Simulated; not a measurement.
SiH4BrOF: molecular dynamics (part 1 of 4)

- system: SiH4BrOF
- method: RKS B3LYP/def2-SVP

It belongs to a series of runs on one base structure; here: dynamics from the highest image of the converged band. Figures and captions count atoms from 1; the log counts them from 0 in places.

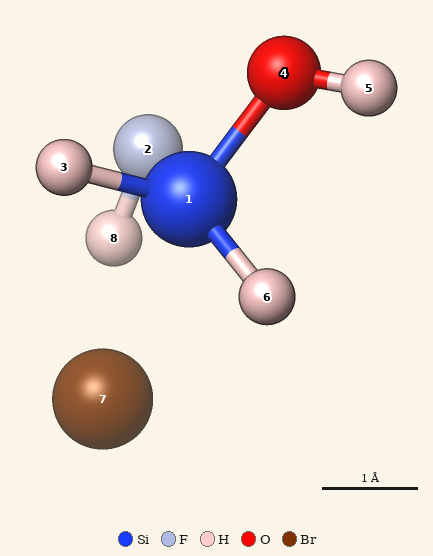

Figure 1. The structure as given in the input (ball-and-stick view, seen at a tilt; atoms are numbered from 1 in the order of the input).

Input
```yaml
crystal:
  periodic: [false, false, false]
  atoms:
    - { symbol: Si, position_ang: [0.089437, -0.105974, -0.147656] }
    - { symbol: F, position_ang: [0.339851, 0.086794, 1.778388] }
    - { symbol: H, position_ang: [1.428473, 0.370924, -0.522244] }
    - { symbol: O, position_ang: [-0.970275, 1.169949, -0.013195] }
    - { symbol: H, position_ang: [-1.82441, 1.044054, -0.442401] }
    - { symbol: H, position_ang: [-0.620881, -1.013708, -1.081746] }
    - { symbol: Br, position_ang: [0.982854, -2.394953, 0.884831] }
    - { symbol: H, position_ang: [0.721452, -0.871184, 1.902322] }
basis:
  gaussian: { orbitals: def2-SVP }
hamiltonian:
  xc: b3lyp
md:
  timestep: 0.5
  n_steps: 200
  ensemble: nve
  temperature: 100.0
  initial_velocities: maxwell_boltzmann
  seed: 9284
```

Launched with:
```bash
dft run input.yaml --threads 2 --pin off --max-ram 3072MiB --backend cpu --events-out ev --progress --plain --runs-dir out
```

What the program printed
```
Engine: dft, x86_64-unknown-linux-gnu
Functional definition: B3LYP
  parameter a0 = 0.2
  parameter ax = 0.72
  parameter ac = 0.81
  exchange = (1 - a0 - ax)*slater_x + ax*b88_x + a0*exact_x
  correlation = (1 - ac)*vwn_rpa_c + ac*lyp_c
1002 factors; integrals over basis functions are off by at most 3.9e-4 eV
mean field evaluation 1: about -82735.9264 eV, gradient 5.4e1 eV
mean field evaluation 2: about -82722.6916 eV, gradient 9.8e1 eV
mean field evaluation 4: about -82740.7921 eV, gradient 5.3e0 eV
mean field evaluation 8: about -82740.8383 eV, gradient 5.0e-2 eV
mean field evaluation 16: about -82740.8383 eV, gradient 2.9e-5 eV
mean field -82740.83833193 eV, -3040.6697249437 hartree, gradient 2.9e-5 eV, S^2 0.000000; 0 other end points of the search recorded, 0 dependent functions left out
the calculation of the forces begins
reference -82740.83856199 eV, -3040.6697333985 hartree; 35, 35 occupied and 63, 63 virtual orbitals, 1002 factors
md step     0: t =     0.00 fs  T =   100.0 K  F+E_penalty+E_count = -82740.83833193 eV  E_kin = 0.077556 eV  conserved = -82740.76077593 eV  (25 SCF iters)
these checks for a lower state are left out or cut short: starts, cluster_reference, orbital_swaps, neighbouring_geometries, increment
1002 factors; integrals over basis functions are off by at most 3.9e-4 eV
mean field -82740.83720433 eV, -3040.6696835054 hartree, gradient 2.2e-5 eV, S^2 0.000000; 0 other end points of the search recorded, 0 dependent functions left out
the calculation of the forces begins
reference -82740.83743443 eV, -3040.6696919615 hartree; 35, 35 occupied and 63, 63 virtual orbitals, 1002 factors
md step     1: t =     0.50 fs  T =    98.6 K  F+E_penalty+E_count = -82740.83720433 eV  E_kin = 0.076441 eV  conserved = -82740.76076307 eV  (26 SCF iters)
[... from here on the SCF iterations and repeated set-up lines of each step are left out, up to the last step ...]
md step     2: t =     1.00 fs  T =    94.5 K  F+E_penalty+E_count = -82740.83400258 eV  E_kin = 0.073274 eV  conserved = -82740.76072905 eV  (26 SCF iters)
md step     3: t =     1.50 fs  T =    88.4 K  F+E_penalty+E_count = -82740.82925746 eV  E_kin = 0.068575 eV  conserved = -82740.76068270 eV  (26 SCF iters)
md step     4: t =     2.00 fs  T =    81.3 K  F+E_penalty+E_count = -82740.82369282 eV  E_kin = 0.063057 eV  conserved = -82740.76063557 eV  (26 SCF iters)
md step     5: t =     2.50 fs  T =    74.1 K  F+E_penalty+E_count = -82740.81804515 eV  E_kin = 0.057447 eV  conserved = -82740.76059830 eV  (23 SCF iters)
md step     6: t =     3.00 fs  T =    67.5 K  F+E_penalty+E_count = -82740.81289870 eV  E_kin = 0.052321 eV  conserved = -82740.76057725 eV  (23 SCF iters)
md step     7: t =     3.50 fs  T =    61.9 K  F+E_penalty+E_count = -82740.80858647 eV  E_kin = 0.048014 eV  conserved = -82740.76057294 eV  (23 SCF iters)
md step     8: t =     4.00 fs  T =    57.5 K  F+E_penalty+E_count = -82740.80518208 eV  E_kin = 0.044601 eV  conserved = -82740.76058059 eV  (24 SCF iters)
md step     9: t =     4.50 fs  T =    54.1 K  F+E_penalty+E_count = -82740.80257239 eV  E_kin = 0.041980 eV  conserved = -82740.76059283 eV  (24 SCF iters)
md step    10: t =     5.00 fs  T =    51.5 K  F+E_penalty+E_count = -82740.80056818 eV  E_kin = 0.039965 eV  conserved = -82740.76060358 eV  (23 SCF iters)
md step    11: t =     5.50 fs  T =    49.5 K  F+E_penalty+E_count = -82740.79899612 eV  E_kin = 0.038385 eV  conserved = -82740.76061063 eV  (24 SCF iters)
md step    12: t =     6.00 fs  T =    47.9 K  F+E_penalty+E_count = -82740.79773215 eV  E_kin = 0.037116 eV  conserved = -82740.76061576 eV  (23 SCF iters)
md step    13: t =     6.50 fs  T =    46.5 K  F+E_penalty+E_count = -82740.79667632 eV  E_kin = 0.036054 eV  conserved = -82740.76062213 eV  (24 SCF iters)
md step    14: t =     7.00 fs  T =    45.2 K  F+E_penalty+E_count = -82740.79570771 eV  E_kin = 0.035077 eV  conserved = -82740.76063094 eV  (24 SCF iters)
md step    15: t =     7.50 fs  T =    43.9 K  F+E_penalty+E_count = -82740.79466961 eV  E_kin = 0.034030 eV  conserved = -82740.76063973 eV  (24 SCF iters)
md step    16: t =     8.00 fs  T =    42.2 K  F+E_penalty+E_count = -82740.79340950 eV  E_kin = 0.032766 eV  conserved = -82740.76064347 eV  (24 SCF iters)
md step    17: t =     8.50 fs  T =    40.3 K  F+E_penalty+E_count = -82740.79185659 eV  E_kin = 0.031219 eV  conserved = -82740.76063800 eV  (23 SCF iters)
md step    18: t =     9.00 fs  T =    38.0 K  F+E_penalty+E_count = -82740.79008837 eV  E_kin = 0.029466 eV  conserved = -82740.76062230 eV  (23 SCF iters)
md step    19: t =     9.50 fs  T =    35.8 K  F+E_penalty+E_count = -82740.78834519 eV  E_kin = 0.027745 eV  conserved = -82740.76059980 eV  (24 SCF iters)
md step    20: t =    10.00 fs  T =    34.0 K  F+E_penalty+E_count = -82740.78697687 eV  E_kin = 0.026400 eV  conserved = -82740.76057684 eV  (26 SCF iters)
md step    21: t =    10.50 fs  T =    33.2 K  F+E_penalty+E_count = -82740.78634289 eV  E_kin = 0.025783 eV  conserved = -82740.76056014 eV  (24 SCF iters)
md step    22: t =    11.00 fs  T =    33.7 K  F+E_penalty+E_count = -82740.78670643 eV  E_kin = 0.026152 eV  conserved = -82740.76055442 eV  (23 SCF iters)
md step    23: t =    11.50 fs  T =    35.6 K  F+E_penalty+E_count = -82740.78816188 eV  E_kin = 0.027602 eV  conserved = -82740.76055995 eV  (23 SCF iters)
md step    24: t =    12.00 fs  T =    38.7 K  F+E_penalty+E_count = -82740.79062388 eV  E_kin = 0.030050 eV  conserved = -82740.76057391 eV  (23 SCF iters)
md step    25: t =    12.50 fs  T =    42.9 K  F+E_penalty+E_count = -82740.79387365 eV  E_kin = 0.033283 eV  conserved = -82740.76059102 eV  (23 SCF iters)
md step    26: t =    13.00 fs  T =    47.8 K  F+E_penalty+E_count = -82740.79764149 eV  E_kin = 0.037035 eV  conserved = -82740.76060639 eV  (26 SCF iters)
md step    27: t =    13.50 fs  T =    52.9 K  F+E_penalty+E_count = -82740.80168317 eV  E_kin = 0.041065 eV  conserved = -82740.76061824 eV  (25 SCF iters)
md step    28: t =    14.00 fs  T =    58.3 K  F+E_penalty+E_count = -82740.80580912 eV  E_kin = 0.045180 eV  conserved = -82740.76062891 eV  (26 SCF iters)
md step    29: t =    14.50 fs  T =    63.4 K  F+E_penalty+E_count = -82740.80984894 eV  E_kin = 0.049205 eV  conserved = -82740.76064437 eV  (26 SCF iters)
md step    30: t =    15.00 fs  T =    68.2 K  F+E_penalty+E_count = -82740.81356777 eV  E_kin = 0.052898 eV  conserved = -82740.76066936 eV  (26 SCF iters)
md step    31: t =    15.50 fs  T =    72.1 K  F+E_penalty+E_count = -82740.81659483 eV  E_kin = 0.055891 eV  conserved = -82740.76070414 eV  (26 SCF iters)
md step    32: t =    16.00 fs  T =    74.4 K  F+E_penalty+E_count = -82740.81842502 eV  E_kin = 0.057683 eV  conserved = -82740.76074152 eV  (26 SCF iters)
md step    33: t =    16.50 fs  T =    74.5 K  F+E_penalty+E_count = -82740.81853162 eV  E_kin = 0.057763 eV  conserved = -82740.76076828 eV  (26 SCF iters)
md step    34: t =    17.00 fs  T =    71.9 K  F+E_penalty+E_count = -82740.81656789 eV  E_kin = 0.055798 eV  conserved = -82740.76077001 eV  (26 SCF iters)
md step    35: t =    17.50 fs  T =    66.8 K  F+E_penalty+E_count = -82740.81258119 eV  E_kin = 0.051843 eV  conserved = -82740.76073799 eV  (26 SCF iters)
md step    36: t =    18.00 fs  T =    59.9 K  F+E_penalty+E_count = -82740.80713538 eV  E_kin = 0.046460 eV  conserved = -82740.76067527 eV  (25 SCF iters)
md step    37: t =    18.50 fs  T =    52.4 K  F+E_penalty+E_count = -82740.80125180 eV  E_kin = 0.040653 eV  conserved = -82740.76059873 eV  (25 SCF iters)
md step    38: t =    19.00 fs  T =    45.9 K  F+E_penalty+E_count = -82740.79614110 eV  E_kin = 0.035606 eV  conserved = -82740.76053504 eV  (26 SCF iters)
md step    39: t =    19.50 fs  T =    41.6 K  F+E_penalty+E_count = -82740.79279491 eV  E_kin = 0.032285 eV  conserved = -82740.76050968 eV  (23 SCF iters)
md step    40: t =    20.00 fs  T =    40.1 K  F+E_penalty+E_count = -82740.79160263 eV  E_kin = 0.031068 eV  conserved = -82740.76053416 eV  (22 SCF iters)
md step    41: t =    20.50 fs  T =    40.7 K  F+E_penalty+E_count = -82740.79218270 eV  E_kin = 0.031584 eV  conserved = -82740.76059900 eV  (23 SCF iters)
md step    42: t =    21.00 fs  T =    42.4 K  F+E_penalty+E_count = -82740.79353009 eV  E_kin = 0.032852 eV  conserved = -82740.76067776 eV  (26 SCF iters)
md step    43: t =    21.50 fs  T =    43.4 K  F+E_penalty+E_count = -82740.79441869 eV  E_kin = 0.033679 eV  conserved = -82740.76073996 eV  (26 SCF iters)
md step    44: t =    22.00 fs  T =    42.7 K  F+E_penalty+E_count = -82740.79386660 eV  E_kin = 0.033102 eV  conserved = -82740.76076476 eV  (26 SCF iters)
md step    45: t =    22.50 fs  T =    39.6 K  F+E_penalty+E_count = -82740.79145863 eV  E_kin = 0.030710 eV  conserved = -82740.76074839 eV  (26 SCF iters)
md step    46: t =    23.00 fs  T =    34.4 K  F+E_penalty+E_count = -82740.78741493 eV  E_kin = 0.026713 eV  conserved = -82740.76070182 eV  (26 SCF iters)
md step    47: t =    23.50 fs  T =    28.1 K  F+E_penalty+E_count = -82740.78243050 eV  E_kin = 0.021787 eV  conserved = -82740.76064325 eV  (26 SCF iters)
md step    48: t =    24.00 fs  T =    21.7 K  F+E_penalty+E_count = -82740.77739980 eV  E_kin = 0.016810 eV  conserved = -82740.76058931 eV  (23 SCF iters)
md step    49: t =    24.50 fs  T =    16.3 K  F+E_penalty+E_count = -82740.77315978 eV  E_kin = 0.012610 eV  conserved = -82740.76054962 eV  (23 SCF iters)
md step    50: t =    25.00 fs  T =    12.6 K  F+E_penalty+E_count = -82740.77033534 eV  E_kin = 0.009809 eV  conserved = -82740.76052645 eV  (22 SCF iters)
md step    51: t =    25.50 fs  T =    11.3 K  F+E_penalty+E_count = -82740.76929646 eV  E_kin = 0.008778 eV  conserved = -82740.76051797 eV  (23 SCF iters)
md step    52: t =    26.00 fs  T =    12.5 K  F+E_penalty+E_count = -82740.77017990 eV  E_kin = 0.009658 eV  conserved = -82740.76052220 eV  (23 SCF iters)
md step    53: t =    26.50 fs  T =    16.0 K  F+E_penalty+E_count = -82740.77291698 eV  E_kin = 0.012378 eV  conserved = -82740.76053900 eV  (23 SCF iters)
md step    54: t =    27.00 fs  T =    21.5 K  F+E_penalty+E_count = -82740.77723680 eV  E_kin = 0.016667 eV  conserved = -82740.76056933 eV  (23 SCF iters)
md step    55: t =    27.50 fs  T =    28.4 K  F+E_penalty+E_count = -82740.78265463 eV  E_kin = 0.022042 eV  conserved = -82740.76061273 eV  (23 SCF iters)
md step    56: t =    28.00 fs  T =    35.9 K  F+E_penalty+E_count = -82740.78848353 eV  E_kin = 0.027819 eV  conserved = -82740.76066473 eV  (23 SCF iters)
md step    57: t =    28.50 fs  T =    42.8 K  F+E_penalty+E_count = -82740.79390856 eV  E_kin = 0.033193 eV  conserved = -82740.76071555 eV  (26 SCF iters)
md step    58: t =    29.00 fs  T =    48.2 K  F+E_penalty+E_count = -82740.79814100 eV  E_kin = 0.037389 eV  conserved = -82740.76075170 eV  (26 SCF iters)
md step    59: t =    29.50 fs  T =    51.4 K  F+E_penalty+E_count = -82740.80062852 eV  E_kin = 0.039869 eV  conserved = -82740.76075985 eV  (26 SCF iters)
md step    60: t =    30.00 fs  T =    52.2 K  F+E_penalty+E_count = -82740.80125556 eV  E_kin = 0.040522 eV  conserved = -82740.76073351 eV  (26 SCF iters)
md step    61: t =    30.50 fs  T =    51.3 K  F+E_penalty+E_count = -82740.80043868 eV  E_kin = 0.039761 eV  conserved = -82740.76067804 eV  (26 SCF iters)
md step    62: t =    31.00 fs  T =    49.5 K  F+E_penalty+E_count = -82740.79903920 eV  E_kin = 0.038428 eV  conserved = -82740.76061156 eV  (26 SCF iters)
md step    63: t =    31.50 fs  T =    48.4 K  F+E_penalty+E_count = -82740.79808367 eV  E_kin = 0.037525 eV  conserved = -82740.76055897 eV  (26 SCF iters)
md step    64: t =    32.00 fs  T =    48.8 K  F+E_penalty+E_count = -82740.79838460 eV  E_kin = 0.037844 eV  conserved = -82740.76054072 eV  (26 SCF iters)
md step    65: t =    32.50 fs  T =    51.1 K  F+E_penalty+E_count = -82740.80022779 eV  E_kin = 0.039665 eV  conserved = -82740.76056298 eV  (26 SCF iters)
md step    66: t =    33.00 fs  T =    55.0 K  F+E_penalty+E_count = -82740.80327523 eV  E_kin = 0.042660 eV  conserved = -82740.76061487 eV  (26 SCF iters)
md step    67: t =    33.50 fs  T =    59.4 K  F+E_penalty+E_count = -82740.80672437 eV  E_kin = 0.046049 eV  conserved = -82740.76067503 eV  (26 SCF iters)
md step    68: t =    34.00 fs  T =    63.1 K  F+E_penalty+E_count = -82740.80963055 eV  E_kin = 0.048909 eV  conserved = -82740.76072177 eV  (26 SCF iters)
md step    69: t =    34.50 fs  T =    65.1 K  F+E_penalty+E_count = -82740.81123472 eV  E_kin = 0.050492 eV  conserved = -82740.76074285 eV  (26 SCF iters)
md step    70: t =    35.00 fs  T =    65.0 K  F+E_penalty+E_count = -82740.81116043 eV  E_kin = 0.050423 eV  conserved = -82740.76073736 eV  (26 SCF iters)
md step    71: t =    35.50 fs  T =    62.8 K  F+E_penalty+E_count = -82740.80943774 eV  E_kin = 0.048725 eV  conserved = -82740.76071300 eV  (26 SCF iters)
md step    72: t =    36.00 fs  T =    58.9 K  F+E_penalty+E_count = -82740.80639195 eV  E_kin = 0.045711 eV  conserved = -82740.76068134 eV  (26 SCF iters)
md step    73: t =    36.50 fs  T =    53.9 K  F+E_penalty+E_count = -82740.80247481 eV  E_kin = 0.041823 eV  conserved = -82740.76065170 eV  (26 SCF iters)
md step    74: t =    37.00 fs  T =    48.3 K  F+E_penalty+E_count = -82740.79811871 eV  E_kin = 0.037489 eV  conserved = -82740.76062946 eV  (25 SCF iters)
md step    75: t =    37.50 fs  T =    42.6 K  F+E_penalty+E_count = -82740.79365602 eV  E_kin = 0.033042 eV  conserved = -82740.76061423 eV  (26 SCF iters)
md step    76: t =    38.00 fs  T =    37.0 K  F+E_penalty+E_count = -82740.78931847 eV  E_kin = 0.028716 eV  conserved = -82740.76060251 eV  (26 SCF iters)
md step    77: t =    38.50 fs  T =    31.8 K  F+E_penalty+E_count = -82740.78529017 eV  E_kin = 0.024700 eV  conserved = -82740.76058975 eV  (25 SCF iters)
md step    78: t =    39.00 fs  T =    27.3 K  F+E_penalty+E_count = -82740.78177461 eV  E_kin = 0.021201 eV  conserved = -82740.76057357 eV  (24 SCF iters)
md step    79: t =    39.50 fs  T =    23.8 K  F+E_penalty+E_count = -82740.77902868 eV  E_kin = 0.018473 eV  conserved = -82740.76055553 eV  (24 SCF iters)
md step    80: t =    40.00 fs  T =    21.7 K  F+E_penalty+E_count = -82740.77733578 eV  E_kin = 0.016795 eV  conserved = -82740.76054091 eV  (23 SCF iters)
md step    81: t =    40.50 fs  T =    21.1 K  F+E_penalty+E_count = -82740.77692311 eV  E_kin = 0.016387 eV  conserved = -82740.76053605 eV  (23 SCF iters)
md step    82: t =    41.00 fs  T =    22.3 K  F+E_penalty+E_count = -82740.77786439 eV  E_kin = 0.017320 eV  conserved = -82740.76054467 eV  (23 SCF iters)
md step    83: t =    41.50 fs  T =    25.1 K  F+E_penalty+E_count = -82740.78002283 eV  E_kin = 0.019457 eV  conserved = -82740.76056555 eV  (23 SCF iters)
md step    84: t =    42.00 fs  T =    29.0 K  F+E_penalty+E_count = -82740.78307106 eV  E_kin = 0.022478 eV  conserved = -82740.76059288 eV  (24 SCF iters)
md step    85: t =    42.50 fs  T =    33.5 K  F+E_penalty+E_count = -82740.78658140 eV  E_kin = 0.025962 eV  conserved = -82740.76061923 eV  (26 SCF iters)
md step    86: t =    43.00 fs  T =    38.0 K  F+E_penalty+E_count = -82740.79014265 eV  E_kin = 0.029504 eV  conserved = -82740.76063905 eV  (24 SCF iters)
md step    87: t =    43.50 fs  T =    42.3 K  F+E_penalty+E_count = -82740.79344913 eV  E_kin = 0.032799 eV  conserved = -82740.76065032 eV  (27 SCF iters)
md step    88: t =    44.00 fs  T =    46.0 K  F+E_penalty+E_count = -82740.79633234 eV  E_kin = 0.035678 eV  conserved = -82740.76065478 eV  (26 SCF iters)
md step    89: t =    44.50 fs  T =    49.1 K  F+E_penalty+E_count = -82740.79873656 eV  E_kin = 0.038081 eV  conserved = -82740.76065530 eV  (26 SCF iters)
md step    90: t =    45.00 fs  T =    51.6 K  F+E_penalty+E_count = -82740.80067148 eV  E_kin = 0.040017 eV  conserved = -82740.76065452 eV  (26 SCF iters)
md step    91: t =    45.50 fs  T =    53.5 K  F+E_penalty+E_count = -82740.80217366 eV  E_kin = 0.041521 eV  conserved = -82740.76065233 eV  (26 SCF iters)
md step    92: t =    46.00 fs  T =    55.0 K  F+E_penalty+E_count = -82740.80330276 eV  E_kin = 0.042656 eV  conserved = -82740.76064656 eV  (26 SCF iters)
md step    93: t =    46.50 fs  T =    56.1 K  F+E_penalty+E_count = -82740.80416835 eV  E_kin = 0.043533 eV  conserved = -82740.76063529 eV  (26 SCF iters)
md step    94: t =    47.00 fs  T =    57.2 K  F+E_penalty+E_count = -82740.80496046 eV  E_kin = 0.044342 eV  conserved = -82740.76061821 eV  (26 SCF iters)
md step    95: t =    47.50 fs  T =    58.5 K  F+E_penalty+E_count = -82740.80595086 eV  E_kin = 0.045352 eV  conserved = -82740.76059903 eV  (26 SCF iters)
md step    96: t =    48.00 fs  T =    60.4 K  F+E_penalty+E_count = -82740.80743619 eV  E_kin = 0.046851 eV  conserved = -82740.76058491 eV  (23 SCF iters)
md step    97: t =    48.50 fs  T =    63.2 K  F+E_penalty+E_count = -82740.80962766 eV  E_kin = 0.049043 eV  conserved = -82740.76058458 eV  (23 SCF iters)
md step    98: t =    49.00 fs  T =    66.9 K  F+E_penalty+E_count = -82740.81252416 eV  E_kin = 0.051921 eV  conserved = -82740.76060309 eV  (23 SCF iters)
md step    99: t =    49.50 fs  T =    71.2 K  F+E_penalty+E_count = -82740.81583494 eV  E_kin = 0.055196 eV  conserved = -82740.76063893 eV  (26 SCF iters)
md step   100: t =    50.00 fs  T =    75.2 K  F+E_penalty+E_count = -82740.81900313 eV  E_kin = 0.058320 eV  conserved = -82740.76068323 eV  (26 SCF iters)
md step   101: t =    50.50 fs  T =    78.2 K  F+E_penalty+E_count = -82740.82134153 eV  E_kin = 0.060619 eV  conserved = -82740.76072255 eV  (26 SCF iters)
md step   102: t =    51.00 fs  T =    79.3 K  F+E_penalty+E_count = -82740.82223736 eV  E_kin = 0.061493 eV  conserved = -82740.76074462 eV  (26 SCF iters)
md step   103: t =    51.50 fs  T =    78.1 K  F+E_penalty+E_count = -82740.82134493 eV  E_kin = 0.060602 eV  conserved = -82740.76074247 eV  (26 SCF iters)
md step   104: t =    52.00 fs  T =    74.8 K  F+E_penalty+E_count = -82740.81869414 eV  E_kin = 0.057977 eV  conserved = -82740.76071709 eV  (26 SCF iters)
md step   105: t =    52.50 fs  T =    69.6 K  F+E_penalty+E_count = -82740.81467795 eV  E_kin = 0.054002 eV  conserved = -82740.76067616 eV  (26 SCF iters)
md step   106: t =    53.00 fs  T =    63.6 K  F+E_penalty+E_count = -82740.80993497 eV  E_kin = 0.049304 eV  conserved = -82740.76063075 eV  (26 SCF iters)
```

Run time: the B3LYP/def2-SVP dynamics run behind this (8 atoms in its input) took 3.1 min of wall time on 2 threads of AMD EPYC 9R45 (Zen 5), with a peak memory of 0.22 GiB. The host was shared, and the program was a development build.
